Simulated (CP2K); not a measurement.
# BPH2Cl2 (SMILES PB(Cl)Cl): AM1

What is the energy change on altering one bond length of BPH2Cl2 at AM1? 

The results are computed with CP2K 2026.2.

2 further runs of the same task are left out: 1 that didn't finish, 1 set aside as unsound or not needed.

**1. The structure to begin with**

The species is BPH2Cl2 (6 atoms), meant as a singlet with charge 0. As SMILES, `PB(Cl)Cl`. The shape is that of a GFN2-xTB optimisation.

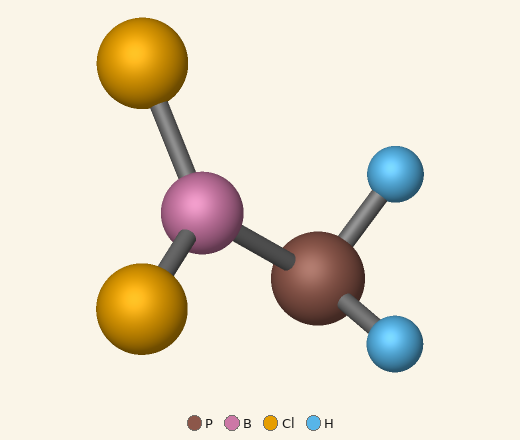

Viewed from a chosen angle; phosphorus brown, boron pink, chlorine amber, hydrogen blue.

**2. A single-point energy at AM1**

Contents of qs.inp:

```
&GLOBAL
    PROJECT_NAME qs
    RUN_TYPE ENERGY
    PRINT_LEVEL MEDIUM
&END

&FORCE_EVAL
    METHOD Quickstep
    &DFT
        &QS
            METHOD AM1
            EPS_DEFAULT 1.0E-10
            &SE
                &COULOMB
                    CUTOFF [angstrom] 50
                    RC_RANGE [angstrom] 0
                &END
                &EXCHANGE
                    CUTOFF [angstrom] 50
                    RC_RANGE [angstrom] 0
                &END
            &END
        &END
        # isolated system
        &POISSON
            PERIODIC NONE
            POISSON_SOLVER ANALYTIC
        &END
        &SCF
            SCF_GUESS ATOMIC
            EPS_SCF 1.0E-07
            MAX_SCF 80
            ADDED_MOS 8
            &DIAGONALIZATION
                ALGORITHM STANDARD
            &END
            &MIXING
                METHOD DIRECT_P_MIXING
                ALPHA 0.4
            &END
        &END
        &PRINT
            &MOMENTS
                PERIODIC F
                REFERENCE COM
                MAX_MOMENT 1
            &END
            &MO ON
                ENERGIES T
                OCCUPATION_NUMBERS T
                NDIGITS 6
                &EACH
                    QS_SCF 0
                &END
                ADD_LAST NUMERIC
            &END
            &HIRSHFELD OFF
            &END
        &END
    &END
    # atoms, cell and kinds
    &SUBSYS
        &CELL
            ABC 11.7 13.2 12.9
            PERIODIC NONE
        &END
        &COORD
            UNIT bohr
            P     -1.5825511     1.5773733    -0.4678206
            B      0.3053797    -1.4257228     0.1770484
            Cl     0.4017936    -2.6786112     3.1711305
            Cl     1.5923021    -3.1123411    -2.2805593
            H      0.0507202     2.6682366    -2.1828982
            H     -0.7676256     2.9710841     1.5830992
        &END
        &TOPOLOGY
            &CENTER_COORDINATES
            &END
        &END
    &END
&END
```

On the command line:

```
$ OMP_NUM_THREADS=1 cp2k.psmp qs.inp > qs.out
```

The log of the run:

```text
CP2K| version string:                                       CP2K version 2026.2
 CP2K| Input file name                                                    qs.inp

 GLOBAL| Basis set file name                                           BASIS_SET
 GLOBAL| Potential file name                                           POTENTIAL
 GLOBAL| Coordinate file name                                      __STD_INPUT__
 GLOBAL| Method name                                                        CP2K
 GLOBAL| Project name                                                         qs
 GLOBAL| Run type                                                         ENERGY
 GLOBAL| FFT library                                                       FFTW3
 GLOBAL| Diagonalization library                                       ScaLAPACK
 GLOBAL| Global print level                                               MEDIUM
 GLOBAL| Total number of message passing processes                             1
 GLOBAL| Number of threads for this process                                    1
 GLOBAL| CPU model name           Intel(R) Xeon(R) Platinum 8259CL CPU @ 2.50GHz

 CELL| Volume [angstrom^3]:                                          1992.276000
 CELL| Vector a [angstrom]:      11.700     0.000     0.000   |a| =    11.700000
 CELL| Vector b [angstrom]:       0.000    13.200     0.000   |b| =    13.200000
 CELL| Vector c [angstrom]:       0.000     0.000    12.900   |c| =    12.900000
 CELL| Angle (b,c), alpha [degree]:                                    90.000000
 CELL| Angle (a,c), beta  [degree]:                                    90.000000
 CELL| Angle (a,b), gamma [degree]:                                    90.000000
 CELL| Numerically orthorhombic:                                             YES
 CELL| Periodicity                                                          NONE

 GENERATE|  Preliminary Number of Bonds generated:                             0
 GENERATE|  Achieved consistency in connectivity generation.

                                   2008 - 2015

 SEMIEMPIRICAL|                             Coulomb Integral cutoff/taper values
 SEMIEMPIRICAL| Cutoff [a.u.]                                             94.486
 SEMIEMPIRICAL| Taper  [a.u.]                                             94.486
 SEMIEMPIRICAL| Range  [a.u.]                                              0.000

 SEMIEMPIRICAL|                            Exchange Integral cutoff/taper values
 SEMIEMPIRICAL| Cutoff [a.u.]                                             94.486
 SEMIEMPIRICAL| Taper  [a.u.]                                             94.486
 SEMIEMPIRICAL| Range  [a.u.]                                              0.000

 *** WARNING in qs_environment.F:2210 :: More added MOs requested than     ***
 *** available. The full set of unoccupied MOs will be used. Use           ***
 *** 'ADDED_MOS -1' to always use all available MOs and to get rid of this ***
 *** warning.                                                              ***

 ATOMIC KIND INFORMATION

  1. Atomic kind: P                                     Number of atoms:       1

     Orbital Basis Set                                         Phosphorus_STO-6G

       Number of orbital shell sets:                                           2
       Number of orbital shells:                                               2
       Number of primitive Cartesian functions:                               12
       Number of Cartesian basis functions:                                    4
       Number of spherical basis functions:                                    4
       Norm type:                                                              2

     AE Potential information for                                     Phosphorus
       Gaussian exponent of the core charge distribution:               1.779993
       Electronic configuration (s p d ...):                       2   3   0   0

  2. Atomic kind: B                                     Number of atoms:       1

     Orbital Basis Set                                              Boron_STO-6G

       Number of orbital shell sets:                                           2
       Number of orbital shells:                                               2
       Number of primitive Cartesian functions:                               12
       Number of Cartesian basis functions:                                    4
       Number of spherical basis functions:                                    4
       Norm type:                                                              2

     AE Potential information for                                          Boron
       Gaussian exponent of the core charge distribution:               2.974420
       Electronic configuration (s p d ...):                       2   1   0   0

  3. Atomic kind: Cl                                    Number of atoms:       2

     Orbital Basis Set                                           Chlorine_STO-6G

       Number of orbital shell sets:                                           2
       Number of orbital shells:                                               2
       Number of primitive Cartesian functions:                               12
       Number of Cartesian basis functions:                                    4
       Number of spherical basis functions:                                    4
       Norm type:                                                              2

     AE Potential information for                                       Chlorine
       Gaussian exponent of the core charge distribution:               2.040608
       Electronic configuration (s p d ...):                       2   5   0   0

  4. Atomic kind: H                                     Number of atoms:       2

     Orbital Basis Set                                           Hydrogen_STO-6G

       Number of orbital shell sets:                                           1
       Number of orbital shells:                                               1
       Number of primitive Cartesian functions:                                6
       Number of Cartesian basis functions:                                    1
       Number of spherical basis functions:                                    1
       Norm type:                                                              2

     AE Potential information for                                       Hydrogen
       Gaussian exponent of the core charge distribution:              12.500000
       Electronic configuration (s p d ...):                       1   0   0   0

 MOLECULE KIND INFORMATION

 All atoms are their own molecule, skipping detailed information

 TOTAL NUMBERS AND MAXIMUM NUMBERS

  Total number of            - Atomic kinds:                                   4
                             - Atoms:                                          6
                             - Shell sets:                                    10
                             - Shells:                                        10
                             - Primitive Cartesian functions:                 60
                             - Cartesian basis functions:                     18
                             - Spherical basis functions:                     18

  Maximum angular momentum of the orbital basis functions:                     1

 MODULE QUICKSTEP: ATOMIC COORDINATES IN ANGSTROM

   Atom Kind Element         X             Y             Z       Z(eff)     Mass
      1    1 P    15      5.009970      7.472085      5.966805   5.0000  30.9738
      2    2 B     5      6.009020      5.882915      6.308055   3.0000  10.8110
      3    3 Cl   17      6.060040      5.219915      7.892455   7.0000  35.4530
      4    3 Cl   17      6.690030      4.990395      5.007545   7.0000  35.4530
      5    4 H     1      5.874260      8.049345      5.059225   1.0000   1.0079
      6    4 H     1      5.441210      8.209605      7.052105   1.0000   1.0079

 SCF PARAMETERS         Density guess:                                    ATOMIC
                        --------------------------------------------------------
                        max_scf:                                              80
                        max_scf_history:                                       0
                        max_diis:                                              4
                        --------------------------------------------------------
                        eps_scf:                                        1.00E-07
                        eps_scf_history:                                0.00E+00
                        eps_diis:                                       1.00E-01
                        eps_eigval:                                     1.00E-05
                        --------------------------------------------------------
                        level_shift [a.u.]:                             0.000000
                        added MOs                                         6    0
                        --------------------------------------------------------
                        Mixing method:                           DIRECT_P_MIXING
                        --------------------------------------------------------
                        No outer SCF

 PW_GRID| Information for grid number                                          1
 PW_GRID| Cutoff [a.u.]                                                      1.0
 PW_GRID| spherical cutoff:                                                   NO
 PW_GRID|   Bounds   1             -4       4                Points:           9
 PW_GRID|   Bounds   2             -6       5                Points:          12
 PW_GRID|   Bounds   3             -6       5                Points:          12
 PW_GRID| Volume element (a.u.^3)   10.37         Volume (a.u.^3)     13444.5450
 PW_GRID| Grid span                                                    FULLSPACE

 POISSON| Solver                                                        ANALYTIC
 POISSON| Periodicity                                                       NONE

 Extrapolation method: initial_guess

 Number of electrons:                                                         24
 Number of occupied orbitals:                                                 12
 Number of molecular orbitals:                                                18

 Number of orbital functions:                                                 18
 Number of independent orbital functions:                                     18

 SCF WAVEFUNCTION OPTIMIZATION

  Step     Update method      Time    Convergence         Total energy    Change
  ------------------------------------------------------------------------------
     1 P_Mix/Diag. 0.40E+00    0.0     0.75112419       -32.3013554322 -3.23E+01
     2 P_Mix/Diag. 0.40E+00    0.0     0.45211466       -33.4730446811 -1.17E+00
     3 P_Mix/Diag. 0.40E+00    0.0     0.27080209       -34.2958188371 -8.23E-01
     4 P_Mix/Diag. 0.40E+00    0.0     0.16190315       -34.8418575785 -5.46E-01
     5 P_Mix/Diag. 0.40E+00    0.0     0.11563025       -35.1927130385 -3.51E-01
     6 P_Mix/Diag. 0.40E+00    0.0     0.09503968       -35.4138525407 -2.21E-01
     7 DIIS/Diag.  0.10E-01    0.0     0.13974626       -35.5516008271 -1.38E-01
     8 P_Mix/Diag. 0.40E+00    0.0     0.00169560       -35.7723599903 -2.21E-01
     9 DIIS/Diag.  0.13E-03    0.0     0.00126145       -35.7723635049 -3.51E-06
    10 DIIS/Diag.  0.28E-03    0.0     0.00055538       -35.7723723274 -8.82E-06
    11 DIIS/Diag.  0.39E-03    0.0     0.00063221       -35.7723699903  2.34E-06
    12 DIIS/Diag.  0.26E-03    0.0     0.00056817       -35.7723720622 -2.07E-06
    13 DIIS/Diag.  0.35E-03    0.0     0.00242631       -35.7723700164  2.05E-06
    14 DIIS/Diag.  0.18E-04    0.0     0.00018126       -35.7723748516 -4.84E-06
    15 DIIS/Diag.  0.34E-05    0.0     0.00001176       -35.7723748588 -7.21E-09
    16 DIIS/Diag.  0.14E-05    0.0     0.00000638       -35.7723748591 -2.14E-10
    17 DIIS/Diag.  0.19E-06    0.0     0.00000039       -35.7723748591 -4.84E-11
    18 DIIS/Diag.  0.12E-06    0.0     0.00000029       -35.7723748591 -3.20E-13
    19 DIIS/Diag.  0.73E-07    0.0     0.00000017       -35.7723748591 -1.21E-13
    20 DIIS/Diag.  0.62E-07    0.0     0.00000005       -35.7723748591 -4.26E-14

  *** SCF run converged in    20 steps ***

  Core-core repulsion energy [eV]:                           1156.64790225966476
  Core Hamiltonian energy [eV]:                             -1559.57069797123654
  Two-electron integral energy [eV]:                        -1140.98605608031198
  Electronic energy [eV]:                                   -2130.06372601139265

  Total energy [eV]:                                         -973.41582375172777

  Atomic reference energy [eV]:                               971.53831340153181
  Heat of formation [kcal/mol]:                               -43.29642066594736

 MO| EIGENVALUES AND OCCUPATION NUMBERS
 MO|
 MO|  Index      Eigenvalue [a.u.]        Eigenvalue [eV]             Occupation
 MO|      1              -1.395146             -37.963862               2.000000
 MO|      2              -1.382492             -37.619527               2.000000
 MO|      3              -0.877349             -23.873875               2.000000
 MO|      4              -0.737222             -20.060824               2.000000
 MO|      5              -0.586602             -15.962241               2.000000
 MO|      6              -0.531279             -14.456837               2.000000
 MO|      7              -0.512697             -13.951202               2.000000
 MO|      8              -0.482805             -13.137804               2.000000
 MO|      9              -0.459987             -12.516884               2.000000
 MO|     10              -0.448669             -12.208891               2.000000
 MO|     11              -0.435519             -11.851065               2.000000
 MO|     12              -0.385085             -10.478699               2.000000
 MO|     13              -0.038677              -1.052456               0.000000
 MO|     14               0.009880               0.268854               0.000000
 MO|     15               0.046782               1.273009               0.000000
 MO|     16               0.051657               1.405666               0.000000
 MO|     17               0.093252               2.537513               0.000000
 MO|     18               0.105625               2.874195               0.000000
 MO| Sum:                                                              24.000000
 MO| E(Fermi):           -0.385085 a.u.        -10.478699 eV
 MO| Band gap:            0.346408 a.u.          9.426243 eV

 POPULATION ANALYSIS

  # Atom   Element   Kind        Atomic population                    Net charge
       1      P         1                 5.049410                     -0.049410
       2      B         2                 2.843802                      0.156198
       3      Cl        3                 7.098426                     -0.098426
       4      Cl        3                 7.097757                     -0.097757
       5      H         4                 0.955526                      0.044474
       6      H         4                 0.955080                      0.044920
 # Total charge                          24.000000                     -0.000000

 SE_DIPOLE| Dipole type                                             non-periodic
 SE_DIPOLE| Moment [a.u.]          -0.65169270      -0.60708618      -0.09184717
 SE_DIPOLE| Moment [Debye]         -1.65643747      -1.54305901      -0.23345219
 SE_DIPOLE| Derivative [a.u.]       0.00000000       0.00000000       0.00000000

 ENERGY| Total FORCE_EVAL ( QS ) energy [hartree]            -35.772374859104914

 MEMORY| Estimated peak process memory [MiB]                                 187

 -------------------------------------------------------------------------------
 ----                             MULTIGRID INFO                            ----
 -------------------------------------------------------------------------------
 total grid count     :          1806              cutoff [a.u.]            1.00

 -------------------------------------------------------------------------------
 -                                                                             -
 -                                T I M I N G                                  -
 -                                                                             -
 -------------------------------------------------------------------------------
 SUBROUTINE                       CALLS  ASD         SELF TIME        TOTAL TIME
                                MAXIMUM       AVERAGE  MAXIMUM  AVERAGE  MAXIMUM
 CP2K                                 1  1.0    0.005    0.005    0.061    0.061
 qs_energies                          1  2.0    0.000    0.000    0.050    0.050
 scf_env_do_scf                       1  3.0    0.000    0.000    0.048    0.048
 scf_env_do_scf_inner_loop           20  4.0    0.001    0.001    0.048    0.048
 qs_scf_new_mos                      20  5.0    0.000    0.000    0.036    0.036
 calculate_dm_sparse                 20  6.0    0.000    0.000    0.021    0.021
 cp_dbcsr_plus_fm_fm_t               20  7.0    0.000    0.000    0.021    0.021
 dbcsr_multiply_generic              20  8.0    0.001    0.001    0.015    0.015
 qs_ks_update_qs_env                 20  5.0    0.000    0.000    0.009    0.009
 make_m2s                            40  9.0    0.001    0.001    0.008    0.008
 rebuild_ks_matrix                   20  6.0    0.000    0.000    0.008    0.008
 build_se_fock_matrix                20  7.0    0.000    0.000    0.008    0.008
 dbcsr_complete_redistribute         60  8.3    0.002    0.002    0.006    0.006
 build_fock_matrix_coulomb           20  8.0    0.001    0.001    0.006    0.006
 eigensolver_simple                  20  6.0    0.001    0.001    0.006    0.006
 -------------------------------------------------------------------------------

 -------------------------------------------------------------------------------
```

It took 1.1 s on 1 thread of Intel Xeon Platinum 8259CL at 2.50GHz (Skylake/Cascade Lake), shared host; peak memory 0.19 GiB.

[end of part 1 of 2]
